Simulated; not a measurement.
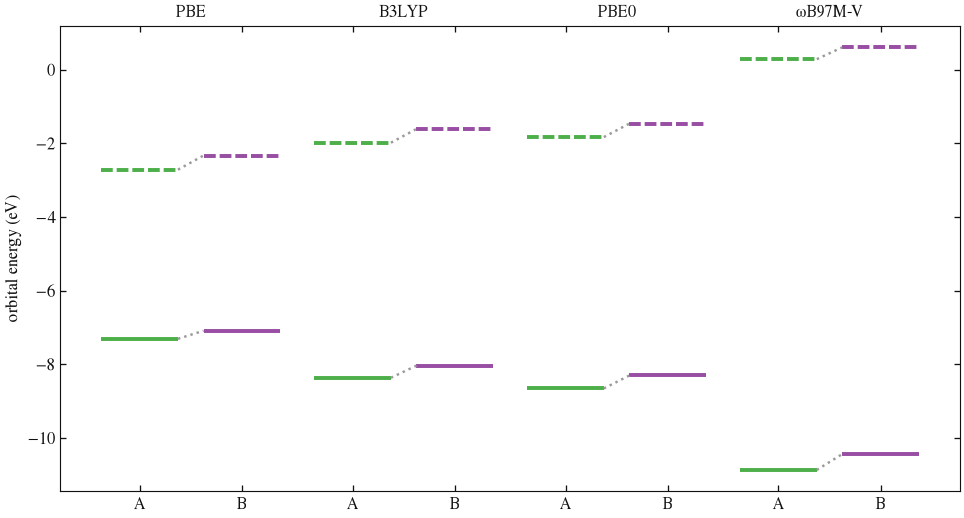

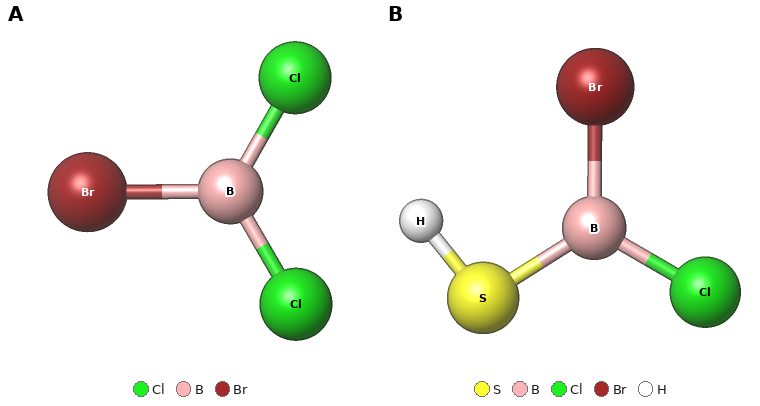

One change: A, BBrCl₂ (SMILES ClB(Cl)Br), becomes B, BHSBrCl (SMILES SB(Cl)Br). Cl on B is replaced by SH. HOMO (solid) and LUMO (dashed) computed in def2-TZVPP at PBE0-D4/def2-TZVP geometries, both minima by their frequencies, gas phase. Empty levels above zero depend strongly on the basis.

What does the change do to HOMO and LUMO?

Answer. PBE: the HOMO rises by 0.22 eV, the LUMO rises by 0.38 eV, and the separation goes from 4.59 to 4.76 eV. B3LYP: the HOMO rises by 0.33 eV, the LUMO rises by 0.37 eV, and the separation goes from 6.38 to 6.43 eV. PBE0: the HOMO rises by 0.35 eV, the LUMO rises by 0.37 eV, and the separation goes from 6.83 to 6.84 eV. ωB97M-V: the HOMO rises by 0.43 eV, the LUMO rises by 0.32 eV, and the separation goes from 11.15 to 11.04 eV.

Do the functionals agree on the effect?

Answer. They agree on the direction for both levels; the HOMO shift lies between 0.22 and 0.43 eV and the LUMO shift between 0.32 and 0.38 eV, while the separations themselves differ by up to 6.6 eV between functionals.
